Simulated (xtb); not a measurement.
**C3H7NSi (SMILES C=C[SiH]1CN1): GFN2-xTB**

We compute a geometry optimisation of C3H7NSi. 

The results are computed with xtb 6.7.1.

2 further runs of the same task are left out: 2 set aside as unsound or not needed.

## Step 1: Starting point

C3H7NSi: 12 atoms, total charge 0, spin state singlet. As SMILES, `C=C[SiH]1CN1`. The shape comes from a force field and isn't a relaxed structure. This is one conformer, not always the lowest. The run starts from this shape.

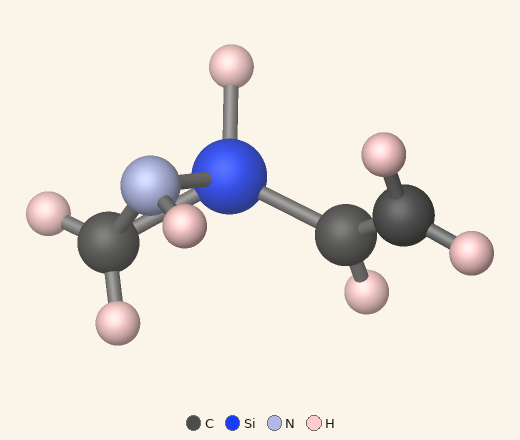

Viewed from a chosen angle; carbon dark grey, silicon blue, nitrogen light blue, hydrogen pink.

## Step 2: A geometry optimisation at GFN2-xTB

Input file coord:

```
$coord
     -3.020538237602     -1.018184435948      2.473651497135  c
     -0.744363120490     -1.518961858974      1.787113996059  c
      1.573952889201      0.626255237701      0.516462149860  si
      2.617081709994      0.469407969357     -2.831376652527  c
      0.405724198957      2.030888666135     -2.088903258161  n
     -3.866568623597      1.002310736502      2.289403199984  h
     -4.327661798005     -2.370472450731      3.190613588818  h
     -0.020598014758     -3.416624833323      1.984212430857  h
      2.573995954353      2.725174044323      2.249907923979  h
      4.213522340078      1.387436920700     -3.322327499705  h
      2.010479623989     -1.282368148171     -3.768491837729  h
     -1.269329037911      1.260825270350     -2.416203822947  h
$end
```

Started as:

```bash
$ xtb coord -o --json -c 0 -u 0 | tee run.log
```

Log:

```text
* xtb version 6.7.1
[...]
          :  # basis functions                  33          :
[...]
          :  # electrons                        28          :
[...]
          :  Hamiltonian                  GFN2-xTB          :
[...]
          :  net charge                          0          :
          :  unpaired electrons                  0          :
[...]
   *** convergence criteria satisfied after 13 iterations ***
[...]
   *** GEOMETRY OPTIMIZATION CONVERGED AFTER 14 ITERATIONS ***
[...]
   *** convergence criteria satisfied after 3 iterations ***
[...]
         ::                     SUMMARY                     ::
         :::::::::::::::::::::::::::::::::::::::::::::::::::::
         :: total energy             -14.546805458526 Eh    ::
         :: gradient norm              0.000480498303 Eh/a0 ::
         :: HOMO-LUMO gap              2.933819592705 eV    ::
         ::.................................................::
         :: SCC energy               -14.768933902779 Eh    ::
         :: -> isotropic ES            0.025842136278 Eh    ::
         :: -> anisotropic ES          0.003704170979 Eh    ::
         :: -> anisotropic XC          0.012706447008 Eh    ::
         :: -> dispersion             -0.006792417158 Eh    ::
         :: repulsion energy           0.222128444253 Eh    ::
         :: add. restraining           0.000000000000 Eh    ::
         :: total charge               0.000000000000 e     ::
         :::::::::::::::::::::::::::::::::::::::::::::::::::::
[...]
        14        2.0000           -0.3440243              -9.3614 (HOMO)
        15                         -0.2362084              -6.4276 (LUMO)
[...]
     #   Z          covCN         q      C6AA      α(0)
     1   6 c        2.851    -0.075    29.862     8.956
     2   6 c        2.783    -0.125    31.173     9.145
     3  14 si       3.517     0.456   101.082    19.421
     4   6 c        3.634    -0.093    22.693     6.856
     5   7 n        2.585    -0.350    29.026     8.001
     6   1 h        0.926     0.029     2.597     2.520
     7   1 h        0.926     0.035     2.523     2.484
     8   1 h        0.925     0.034     2.529     2.487
     9   1 h        0.921    -0.061     4.375     3.271
    10   1 h        0.925     0.015     2.804     2.619
    11   1 h        0.925     0.003     3.000     2.709
    12   1 h        0.860     0.131     1.537     1.942
[...]
     #   Z sym  total        # sym  WBO       # sym  WBO       # sym  WBO
 ---------------------------------------------------------------------------
     1   6 c    3.992 --     2 c    2.001     6 h    0.982     7 h    0.975
     2   6 c    3.977 --     1 c    2.001     8 h    0.974     3 si   0.873
     3  14 si   3.764 --     5 n    1.111     2 c    0.873     4 c    0.867
                             9 h    0.859
     4   6 c    3.915 --     5 n    0.991    11 h    0.991    10 h    0.988
                             3 si   0.867
     5   7 n    3.165 --     3 si   1.111     4 c    0.991    12 h    0.963
     6   1 h    0.999 --     1 c    0.982
     7   1 h    0.999 --     1 c    0.975
     8   1 h    0.999 --     2 c    0.974
     9   1 h    0.996 --     3 si   0.859
    10   1 h    1.000 --     4 c    0.988
    11   1 h    1.000 --     4 c    0.991
[...]
molecular dipole:
                 x           y           z       tot (Debye)
 q only:       -0.011      -0.191       0.477
   full:       -0.327      -0.479       0.423       1.825
molecular quadrupole (traceless):
[...]
          | TOTAL ENERGY              -14.546805458526 Eh   |
          | GRADIENT NORM               0.000480498303 Eh/α |
          | HOMO-LUMO GAP               2.933819592705 eV   |
           -------------------------------------------------
[...]
```

Standard error:

```text
normal termination of xtb
```

It took 0.13 s on 1 thread of Intel Xeon Platinum 8559C (Emerald Rapids), shared host.

Steps, from the record of the run:

```
step  energy from the first frame kept (eV)
   0                                 0.0000
   1                                -0.6419
   2                                -0.8026
   3                                -0.8321
   4                                -0.8547
   5                                -0.8753
   6                                -0.8923
   7                                -0.9006
   8                                -0.9042
   9                                -0.9051
  10                                -0.9058
  11                                -0.9060
  12                                -0.9062
  13                                -0.9062
```

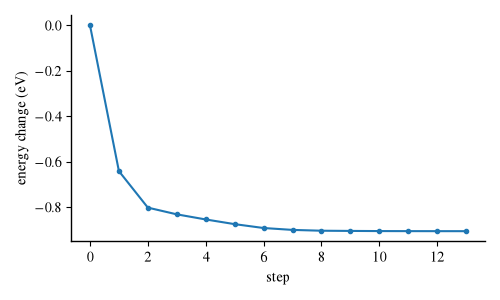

Energy along the run.

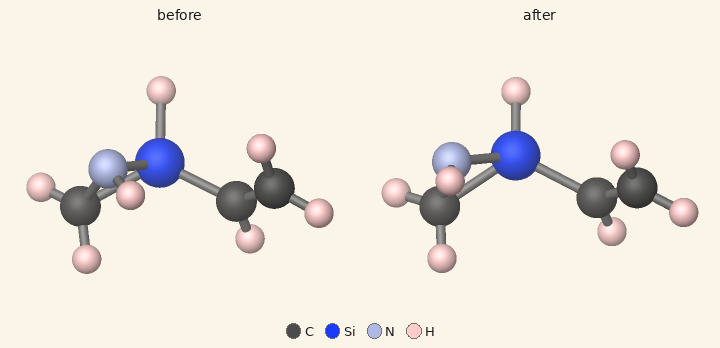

Before and after, at one scale.

After the run. Bond lengths: C1–C2 1.324 Å, C2–Si3 1.882 Å, Si3–C4 1.866 Å, Si3–N5 1.729 Å, C4–N5 1.490 Å, C1–H6 1.078 Å, C1–H7 1.080 Å, C2–H8 1.084 Å, Si3–H9 1.451 Å, C4–H10 1.083 Å, C4–H11 1.083 Å, N5–H12 1.008 Å. Some angles: C1–C2–Si3 124.0°, C2–Si3–C4 118.7°, C2–Si3–N5 124.4°, C4–Si3–N5 48.8°, Si3–C4–N5 60.8°, Si3–N5–C4 70.4°, C1–C2–H8 118.0°, Si3–C2–H8 118.0°, C2–C1–H6 121.8°, C2–C1–H7 122.5°.

## Step 3: Summary of results

Level: GFN2-xTB.

| quantity | value |
| --- | --- |
| total energy at the end | -14.54681 Eh |
| dipole moment | 1.82 D |
| HOMO energy | -9.36 eV |
| LUMO energy | -6.43 eV |
| HOMO–LUMO gap | 2.93 eV |
| dispersion energy | -17.83 kJ/mol |
| mean polarisability (D4 model) | 70.4 bohr³ |

What this shows: At the final geometry: Bond lengths: C1–C2 1.324 Å, C2–Si3 1.882 Å, Si3–C4 1.866 Å, Si3–N5 1.729 Å, C4–N5 1.490 Å, C1–H6 1.078 Å, C1–H7 1.080 Å, C2–H8 1.084 Å, Si3–H9 1.451 Å, C4–H10 1.083 Å, C4–H11 1.083 Å, N5–H12 1.008 Å. Some angles: C1–C2–Si3 124.0°, C2–Si3–C4 118.7°, C2–Si3–N5 124.4°, C4–Si3–N5 48.8°, Si3–C4–N5 60.8°, Si3–N5–C4 70.4°, C1–C2–H8 118.0°, Si3–C2–H8 118.0°, C2–C1–H6 121.8°, C2–C1–H7 122.5°. The optimisation took 14 steps and changed the energy by -0.906 eV. Mulliken charges run from -0.35 on N5 to +0.46 on Si3.
